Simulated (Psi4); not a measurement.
**Run report: AsH3, excited-state calculation**

The run: excited-state calculation of AsH3. Method and program: TDA (BHLYP)/def2-SVP, RKS (Psi4 1.11).

The geometry comes from this level: PBE0-D4/def2-TZVP.

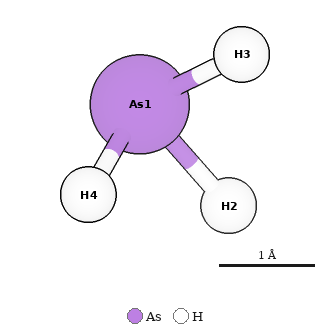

Figure 1. The input geometry (ball-and-stick view, seen at a tilt; atoms are numbered from 1 in the order of the input).

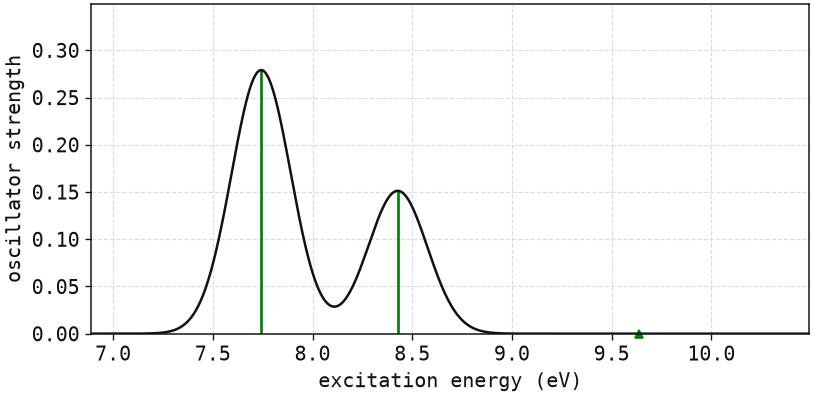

Figure 2. Computed excitations as sticks (degenerate states added up, dark ones marked on the axis), with a Gaussian envelope of 0.35 eV full width at half maximum, scaled to the tallest. Of the 4 states the lowest lies at 7.74 eV (f = 0.140); the strongest line is at 7.74 eV, or 160 nm (f = 0.279, summed over 2 states that lie within 0.004 eV).

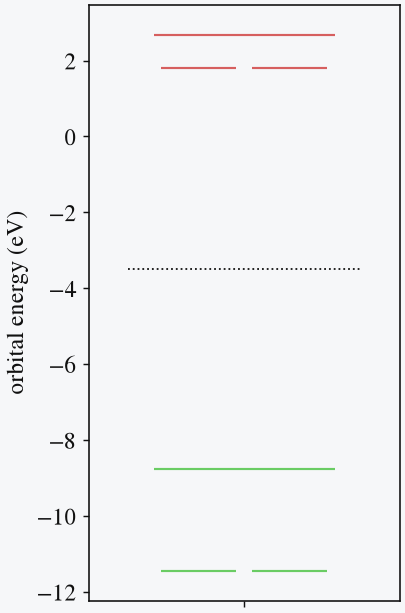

Figure 3. Orbital energies near the frontier; the dotted line parts filled from empty levels, and levels within 0.02 eV of each other stand side by side. Highest filled −8.77 eV, lowest empty 1.79 eV, 10.56 eV apart.

The input that produced these results follows, with the program's output.

The input (calc.py):
```python
import psi4

psi4.set_memory('1600 MB')
psi4.set_num_threads(1)
psi4.core.set_output_file('run.log', False)

molecule = psi4.geometry("""
0 1
As    -0.40780290     0.92143046    -0.65384524
H      0.66121517     1.19109438     2.00197586
H     -2.01822750    -1.33320178     0.11546227
H      1.76481523    -0.77951203    -1.46359288
units bohr
symmetry c1
""")

psi4.set_options({
    'basis': 'def2-SVP',
    'puream': True,
    'scf_type': 'pk',
    'dft_radial_points': 99,
    'dft_spherical_points': 590,
    'save_jk': True,
})

from psi4.driver.procrouting.response.scf_response import tdscf_excitations
energy_value, wavefunction = psi4.energy("bhhlyp", return_wfn=True)
states = tdscf_excitations(wavefunction, states=4, tda=True)
for k, s in enumerate(states, 1):
    print(f"root {k}: {s['EXCITATION ENERGY'] * 27.211386:.4f} eV  f = {s['OSCILLATOR STRENGTH (LEN)']:.4f}  {s['SYMMETRY']}")
print(f'bhhlyp energy: {energy_value:.10f} Eh')
for k, v in sorted(psi4.core.scalar_variables().items()):
    print(f'{k:45s} {v:18.10f}')
```

Run as:
```bash
python calc.py
```

Output:
```
=> Loading Basis Set <=

    Name: DEF2-SVP
    Role: ORBITAL
    Keyword: BASIS

         ---------------------------------------------------------
                                   SCF
                              RKS Reference
                        1 Threads,   1525 MiB Core
         ---------------------------------------------------------

  ==> Geometry <==

    Molecular point group: c1
    Full point group: C1

    Geometry (in Bohr), charge = 0, multiplicity = 1:

       Center              X                  Y                   Z               Mass
    ------------   -----------------  -----------------  -----------------  -----------------
         AS          -0.021091467239     0.047658603639    -0.033816717615    74.921594570000
         H            1.047926602761     0.317322523639     2.622004382385     1.007825032230
         H           -1.631516067239    -2.206973636361     0.735490792385     1.007825032230
         H            2.151526662761    -1.653283886361    -0.843564357615     1.007825032230

  Running in c1 symmetry.

  Rotational constants: A =      3.74442  B =      3.74426  C =      3.49086 [cm^-1]
  Rotational constants: A = 112254.75149  B = 112250.16846  C = 104653.23336 [MHz]
  Nuclear repulsion =   35.153177912119610

  Charge       = 0
  Multiplicity = 1
  Electrons    = 36
  Nalpha       = 18
  Nbeta        = 18

  ==> Algorithm <==

  SCF Algorithm Type is PK.
  DIIS enabled.
  MOM disabled.
  Fractional occupation disabled.
  Guess Type is SAD.
  Energy threshold   = 1.00e-06
  Density threshold  = 1.00e-06
  Integral threshold = 1.00e-12

  ==> Primary Basis <==

  Basis Set: DEF2-SVP
    Blend: DEF2-SVP
    Number of shells: 21
    Number of basis functions: 47
    Number of Cartesian functions: 50
    Spherical Harmonics?: true
    Max angular momentum: 2

  ==> DFT Potential <==

   => LibXC <=

    Version 7.1.2

   => Composite Functional: BHANDHLYP <=

    BHandHLYP Hyb-GGA Exchange-Correlation Functional

    Defined through Gaussian implementation.

    Deriv               =              1
    GGA                 =           TRUE
    Meta                =          FALSE

    Exchange Hybrid     =           TRUE
    MP2 Hybrid          =          FALSE

   => Exchange Functionals <=

    0.5000         Becke 88

   => Exact (HF) Exchange <=

    0.5000               HF

   => Correlation Functionals <=

    1.0000   Lee, Yang & Parr

   => LibXC Density Thresholds  <==

    XC_HYB_GGA_XC_BHANDHLYP:  1.00E-15

   => Molecular Quadrature <=

    Radial Scheme          =       TREUTLER
    Pruning Scheme         =           NONE
    Nuclear Scheme         =       TREUTLER

    Blocking Scheme        =         OCTREE
    BS radius alpha        =              1
    Pruning alpha          =              1
    Radial Points          =             99
    Spherical Points       =            590
    Total Points           =         222851
    Total Blocks           =           1639
    Max Points             =            256
    Max Functions          =             47
    Weights Tolerance      =       1.00E-15

  ==> Integral Setup <==

  Using in-core PK algorithm.
   Calculation information:
      Number of atoms:                   4
      Number of AO shells:              21
      Number of primitives:             45
      Number of atomic orbitals:        50
      Number of basis functions:        47

      Integral cutoff                 1.00e-12
      Number of threads:                 1

  Performing in-core PK
  Using 1273512 doubles for integral storage.
  We computed 26796 shell quartets total.
  Whereas there are 26796 unique shell quartets.

  ==> DiskJK: Disk-Based J/K Matrices <==

    J tasked:                  Yes
    K tasked:                  Yes
    wK tasked:                  No
    Memory [MiB]:              876
    Schwarz Cutoff:          1E-12

  Cached 100.0% of DFT collocation blocks in 0.261 [GiB].

  Minimum eigenvalue in the overlap matrix is 1.3868022545E-02.
  Reciprocal condition number of the overlap matrix is 3.4781358994E-03.
    Using symmetric orthogonalization.

  ==> Pre-Iterations <==

  SCF Guess: Superposition of Atomic Densities via on-the-fly atomic UHF (no occupation information).

   -------------------------
    Irrep   Nso     Nmo
   -------------------------
     A         47      47
   -------------------------
    Total      47      47
   -------------------------

  ==> Iterations <==

                        Total Energy        Delta E     RMS |[F,P]|

   @RKS iter SAD: -2233.94270943274887   -2.23394e+03   0.00000e+00
   @RKS iter   1: -2236.32378421008161   -2.38107e+00   4.61962e-02 ADIIS/DIIS
   @RKS iter   2: -2236.47893836910862   -1.55154e-01   4.96708e-02 ADIIS/DIIS
   @RKS iter   3: -2237.36205005245893   -8.83112e-01   1.48802e-03 ADIIS/DIIS
   @RKS iter   4: -2237.36282700475067   -7.76952e-04   3.88968e-04 ADIIS/DIIS
   @RKS iter   5: -2237.36305431032633   -2.27306e-04   2.97605e-05 DIIS
   @RKS iter   6: -2237.36305548208475   -1.17176e-06   4.76589e-06 DIIS
   @RKS iter   7: -2237.36305553315833   -5.10736e-08   9.17657e-07 DIIS
  Energy and wave function converged.

  ==> Post-Iterations <==

   Electrons on quadrature grid:
      Ntotal   =   35.9999999941 ; deviation = -5.857e-09

    Orbital Energies [Eh]
    ---------------------

    Doubly Occupied:

       1A   -428.380987     2A    -54.755513     3A    -48.888974
       4A    -48.888974     5A    -48.887892     6A     -7.385277
       7A     -5.368964     8A     -5.368964     9A     -5.364409
      10A     -1.823773    11A     -1.823773    12A     -1.819801
      13A     -1.819801    14A     -1.817262    15A     -0.717236
      16A     -0.420839    17A     -0.420835    18A     -0.322364

    Virtual:

      19A      0.065817    20A      0.065820    21A      0.098321
      22A      0.352938    23A      0.365331    24A      0.365334
      25A      0.462521    26A      0.469254    27A      0.469255
      28A      0.558445    29A      0.587234    30A      0.587236
      31A      0.651216    32A      0.945968    33A      0.945980
      34A      1.474396    35A      1.531538    36A      1.531547
      37A      1.732716    38A      1.732721    39A      1.824725
      40A      2.105091    41A      2.105119    42A      2.133574
      43A      2.904777    44A      2.904779    45A      2.919505
      46A      3.070006    47A      3.070026

    Final Occupation by Irrep:
              A
    DOCC [    18 ]
    NA   [    18 ]
    NB   [    18 ]

  @RKS Final Energy: -2237.36305553315833

   => Energetics <=

    Nuclear Repulsion Energy =             35.1531779121196095
    One-Electron Energy =               -3186.1592936190809269
    Two-Electron Energy =                 956.5818703112904586
    DFT Exchange-Correlation Energy =     -42.9388101374875077
    Empirical Dispersion Energy =           0.0000000000000000
    VV10 Nonlocal Energy =                  0.0000000000000000
    Total Energy =                      -2237.3630555331583309

Computation Completed

Properties will be evaluated at   0.000000,   0.000000,   0.000000 [a0]

Properties computed using the SCF density matrix

 Multipole Moments:

 ------------------------------------------------------------------------------------
     Multipole            Electronic (a.u.)      Nuclear  (a.u.)        Total (a.u.)
 ------------------------------------------------------------------------------------

 L = 1.  Multiply by 2.5417464519 to convert [e a0] to [Debye]
 Dipole X            :         -0.8173433            0.8719188            0.0545755
 Dipole Y            :          1.8468339           -1.9702011           -0.1233671
 Dipole Z            :         -1.3104449            1.3979791            0.0875342
 Magnitude           :                                                    0.1608110

 ------------------------------------------------------------------------------------

	total time  =          3 seconds =       0.05 minutes

******************************************************************************************
**********                               WARNING                                **********
**********       The names of excited state variables changed between 1.5       **********
**********     and 1.6. For a quick solution, remove the symmetry specifier     **********
**********   from the variable name. For full details, see 'Notes on Psivars'   **********
**********                        in the documentation.                         **********
******************************************************************************************

         ---------------------------------------------------------
                         TDSCF excitation energies
         ---------------------------------------------------------

  ==> Options <==

     Residual threshold  : 1.0000e-04
     Initial guess       : denominators
     Reference           : RHF
     Solver type         : TDA (Davidson)

  ==> Requested Excitations <==

      4 singlet states with A symmetry

  ==> Seeking the lowest 4 singlet states with A symmetry

                         Generalized Davidson Solver

  ==> Options <==

    Max number of iterations        = 60
    Eigenvector tolerance           = 1.0000e-04
    Max number of expansion vectors = 800

  => Iterations <=
                           Max[D[value]]     Max[|R|]   # vectors
  DavidsonSolver iter   1:   3.56056e-01  6.55132e-02     16
  DavidsonSolver iter   2:   6.39261e-03  8.35862e-03     20
  DavidsonSolver iter   3:   6.49198e-05  1.06860e-03     24
  DavidsonSolver iter   4:   6.31934e-07  1.21191e-04     28
  DavidsonSolver iter   5:   6.24370e-09  9.73896e-05     29      Converged

******************************************************************************************
**********                               WARNING                                **********
**********  Length-gauge rotatory strengths are **NOT** gauge-origin invariant  **********
******************************************************************************************

                                    Excitation Energy         Total Energy        Oscillator Strength             Rotatory Strength
     #   Sym: GS->ES (Trans)        au              eV              au          au (length)    au (velocity)    au (length)    au (velocity)
    ---- -------------------- --------------- --------------- --------------- --------------- --------------- --------------- ---------------
     1        A->A (1 A)       0.28453         7.74251        -2237.07852      0.1395          0.0383          0.0000          0.0000
     2        A->A (1 A)       0.28454         7.74260        -2237.07852      0.1395          0.0383         -0.0000         -0.0000
     3        A->A (1 A)       0.30970         8.42745        -2237.05335      0.1512          0.1456         -0.0000         -0.0000
     4        A->A (1 A)       0.35425         9.63960        -2237.00881      0.0000          0.0000          0.0000          0.0000

Contributing excitations
Only contributions with abs(coeff) > 1.00e-01 will be printed:

Excited State    1 (1 A):   0.28453 au   160.13 nm f = 0.1395
  Sums of squares: Xssq =  1.000000e+00
     16a  ->  19a     0.123955 ( 1.536%)
     16a  ->  20a     0.112514 ( 1.266%)
     17a  ->  19a    -0.112496 ( 1.266%)
     17a  ->  20a     0.123976 ( 1.537%)
     18a  ->  19a     0.946997 (89.680%)
     18a  ->  20a    -0.166625 ( 2.776%)

Excited State    2 (1 A):   0.28454 au   160.13 nm f = 0.1395
  Sums of squares: Xssq =  1.000000e+00
     16a  ->  19a    -0.112533 ( 1.266%)
     16a  ->  20a     0.123927 ( 1.536%)
     17a  ->  19a    -0.123981 ( 1.537%)
     17a  ->  20a    -0.112507 ( 1.266%)
     18a  ->  19a    -0.166620 ( 2.776%)
     18a  ->  20a    -0.946997 (89.680%)

Excited State    3 (1 A):   0.30970 au   147.12 nm f = 0.1512
  Sums of squares: Xssq =  1.000000e+00
     16a  ->  20a     0.113469 ( 1.288%)
     17a  ->  19a     0.113449 ( 1.287%)
     18a  ->  21a     0.984285 (96.882%)

Excited State    4 (1 A):   0.35425 au   128.62 nm f = 0.0000
  Sums of squares: Xssq =  1.000000e+00
     16a  ->  19a    -0.695984 (48.439%)
     16a  ->  20a     0.117135 ( 1.372%)
     17a  ->  19a     0.117230 ( 1.374%)
     17a  ->  20a     0.695970 (48.437%)

******************************************************************************************
**********                               WARNING                                **********
**********       The names of excited state variables changed between 1.5       **********
**********     and 1.6. For a quick solution, remove the symmetry specifier     **********
**********   from the variable name. For full details, see 'Notes on Psivars'   **********
**********                        in the documentation.                         **********
******************************************************************************************
```

Summary:

- outcome: converged
- total energy: −2237.363056 hartree
- basis functions: 47
- HOMO: −8.77 eV
- LUMO: 1.79 eV
- dipole moment: 0.41 D
- lowest excitation: 7.74 eV
- hardware: 1 thread of Intel Xeon @ 2.50GHz (Skylake/Cascade Lake), 16 GiB of memory available, shared host
- wall time: 12 s
- peak memory: 0.5 GiB
